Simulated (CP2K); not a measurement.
# GFN2-xTB run of CH6O2Si (SMILES C[SiH](O)O)

Aim: the vertical ionisation energy of CH6O2Si at GFN2-xTB, from 2 runs. 

The calculation is run with CP2K 2026.2.

2 further runs of the same task are left out: 2 set aside as unsound or not needed.

## (1) Starting point

CH6O2Si: 10 atoms, total charge 0, spin state singlet. As SMILES, `C[SiH](O)O`. The coordinates come from a PBE0-D4/def2-TZVP relaxation. This is one conformer, not always the lowest.

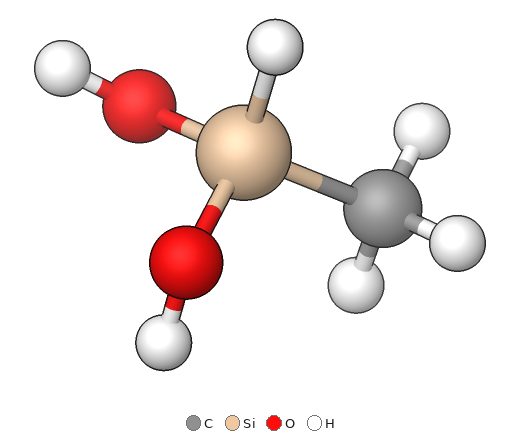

Viewed from a chosen angle; carbon grey, silicon light orange, oxygen red, hydrogen white.

## (2) A single-point energy at GFN2-xTB

The input, gas.inp:

```
&GLOBAL
 PROJECT_NAME gas
 RUN_TYPE ENERGY
 PRINT_LEVEL MEDIUM
&END GLOBAL

&FORCE_EVAL
 METHOD Quickstep
 &DFT
  CHARGE 0
  MULTIPLICITY 1
  ! Quickstep
  &QS
   METHOD XTB
   EPS_DEFAULT 1.0E-10
   &XTB
    GFN_TYPE TBLITE
    &TBLITE
     METHOD GFN2
    &END TBLITE
    CHECK_ATOMIC_CHARGES F
   &END XTB
  &END QS
  &POISSON
   PERIODIC NONE
   POISSON_SOLVER ANALYTIC
  &END POISSON
  ! self-consistent field
  &SCF
   SCF_GUESS ATOMIC
   EPS_SCF 1.0E-06
   MAX_SCF 150
   ADDED_MOS 2
   &DIAGONALIZATION
    ALGORITHM STANDARD
   &END DIAGONALIZATION
   &MIXING
    METHOD DIRECT_P_MIXING
    ALPHA 0.4
   &END MIXING
   &SMEAR ON
    METHOD FERMI_DIRAC
    ELECTRONIC_TEMPERATURE [K] 300
   &END SMEAR
  &END SCF
  ! extra output
  &PRINT
   &MOMENTS
    PERIODIC F
    REFERENCE COM
    MAX_MOMENT 1
   &END MOMENTS
   &MO ON
    ENERGIES T
    OCCUPATION_NUMBERS T
    NDIGITS 6
    &EACH
     QS_SCF 0
    &END EACH
    ADD_LAST NUMERIC
   &END MO
   &HIRSHFELD OFF
   &END HIRSHFELD
  &END PRINT
 &END DFT
 ! atoms, cell and kinds
 &SUBSYS
  ! box in angstrom
  &CELL
   ABC [angstrom] 15.4 14.7 15.3
   PERIODIC NONE
  &END CELL
  &COORD
   C     -1.293000     0.347800    -0.146400
   Si     0.517500     0.180000     0.206800
   O      0.650400    -1.156000     1.160800
   O      1.425000     0.058500    -1.161600
   H     -1.681100    -0.549800    -0.635600
   H     -1.853400     0.489100     0.780800
   H     -1.484400     1.203800    -0.797400
   H      1.088600     1.369900     0.884700
   H      1.521500    -1.366900     1.499800
   H      1.192100    -0.627600    -1.788900
  &END COORD
  &TOPOLOGY
   &CENTER_COORDINATES
   &END CENTER_COORDINATES
  &END TOPOLOGY
 &END SUBSYS
&END FORCE_EVAL
```

On the command line:

```bash
$ OMP_NUM_THREADS=1 cp2k.psmp -i gas.inp -o gas.out
```

What it wrote:

```text
CP2K| version string:                                       CP2K version 2026.2
[...]
 GLOBAL| Method name                                                        CP2K
[...]
 GLOBAL| Run type                                                         ENERGY
[...]
                             - Atoms:                                         10
[...]
                             - Spherical basis functions:                     27
[...]
 Number of electrons:                                                         26
[...]
  *** SCF run converged in    16 steps ***
[...]
  Fermi energy:                                                -0.15606137894502
[...]
 TB_DIPOLE| Moment [Debye]          0.58805537      -0.57209251      -0.12517048
 TB_DIPOLE| Derivative [a.u.]       0.00000000       0.00000000       0.00000000
[...]
 ENERGY| Total FORCE_EVAL ( QS ) energy [hartree]            -15.149959180503362
[...]
```

Run time: 0.28 s. Hardware: 1 thread of Arm Neoverse V1, shared host.

## (3) The doublet cation, same level

The input, gas.inp:

```
&GLOBAL
  PROJECT gas
  RUN_TYPE ENERGY
  PRINT_LEVEL MEDIUM
&END GLOBAL
&FORCE_EVAL
  METHOD Quickstep
  &DFT
    CHARGE 1
    MULTIPLICITY 2
    UKS T
    &QS
      METHOD XTB
      EPS_DEFAULT 1.0E-10
      &XTB
        GFN_TYPE TBLITE
        &TBLITE
          METHOD GFN2
        &END TBLITE
        CHECK_ATOMIC_CHARGES F
      &END XTB
    &END QS
    &POISSON
      PERIODIC NONE
      POISSON_SOLVER ANALYTIC
    &END POISSON
    &SCF
      SCF_GUESS ATOMIC
      EPS_SCF 1.0E-06
      MAX_SCF 150
      ADDED_MOS 2
      &DIAGONALIZATION
        ALGORITHM STANDARD
      &END DIAGONALIZATION
      &MIXING
        METHOD DIRECT_P_MIXING
        ALPHA 0.4
      &END MIXING
      &SMEAR ON
        METHOD FERMI_DIRAC
        ELECTRONIC_TEMPERATURE [K] 300
        FIXED_MAGNETIC_MOMENT 1.0
      &END SMEAR
    &END SCF
    &PRINT
      &MOMENTS
        PERIODIC F
        REFERENCE COM
        MAX_MOMENT 1
      &END MOMENTS
      &MO ON
        ENERGIES T
        OCCUPATION_NUMBERS T
        NDIGITS 6
        &EACH
          QS_SCF 0
        &END EACH
        ADD_LAST NUMERIC
      &END MO
      &HIRSHFELD OFF
      &END HIRSHFELD
    &END PRINT
  &END DFT
  &SUBSYS
    &CELL
      ABC [angstrom] 15.4 14.7 15.3
      PERIODIC NONE
    &END CELL
    &COORD
      C     -1.293000     0.347800    -0.146400
      Si     0.517500     0.180000     0.206800
      O      0.650400    -1.156000     1.160800
      O      1.425000     0.058500    -1.161600
      H     -1.681100    -0.549800    -0.635600
      H     -1.853400     0.489100     0.780800
      H     -1.484400     1.203800    -0.797400
      H      1.088600     1.369900     0.884700
      H      1.521500    -1.366900     1.499800
      H      1.192100    -0.627600    -1.788900
    &END COORD
    &TOPOLOGY
      &CENTER_COORDINATES
      &END CENTER_COORDINATES
    &END TOPOLOGY
  &END SUBSYS
&END FORCE_EVAL
```

On the command line:

```bash
$ OMP_NUM_THREADS=1 cp2k.psmp gas.inp > gas.out
```

What it wrote:

```text
CP2K| version string:                                       CP2K version 2026.2
[...]
 GLOBAL| Method name                                                        CP2K
[...]
 GLOBAL| Run type                                                         ENERGY
[...]
                             - Atoms:                                         10
[...]
                             - Spherical basis functions:                     27
[...]
 Number of electrons:                                                         13
[...]
  *** SCF run converged in    22 steps ***
[...]
  Fermi energy:                                                -0.51995804302405
[...]
 TB_DIPOLE| Moment [Debye]         -0.99282445       1.11547675       0.26442469
 TB_DIPOLE| Derivative [a.u.]       0.00000000       0.00000000       0.00000000
[...]
 ENERGY| Total FORCE_EVAL ( QS ) energy [hartree]            -14.635903074610951
[...]
```

It took 0.32 s on 1 thread of Arm Neoverse V1, shared host.

## (4) What came out

Level: GFN2-xTB.

| quantity | value |
| --- | --- |
| singlet CH6O2Si: total energy | -15.14996 Eh |
| singlet CH6O2Si: dipole moment (from atomic charges alone) | 0.83 D |
| singlet CH6O2Si: HOMO energy | -10.85 eV |
| singlet CH6O2Si: LUMO energy | -3.35 eV |
| singlet CH6O2Si: HOMO–LUMO gap | 7.50 eV |
| singlet CH6O2Si: dispersion energy | -12.20 kJ/mol |
| doublet cation: total energy | -14.63590 Eh |
| doublet cation: HOMO energy (highest over α and β) | -17.61 eV |
| doublet cation: LUMO energy (lowest over α and β) | -17.11 eV |
| doublet cation: dispersion energy | -9.53 kJ/mol |
| vertical ionisation energy (to the doublet cation) | 13.988 eV |

What this shows: The vertical ionisation energy comes to 13.99 eV (323 kcal/mol). No empirical shift is applied, and without it xTB methods put this difference several eV too high. The dipole (singlet CH6O2Si) comes from point charges on the atoms alone, without atomic dipoles, so it is partial.
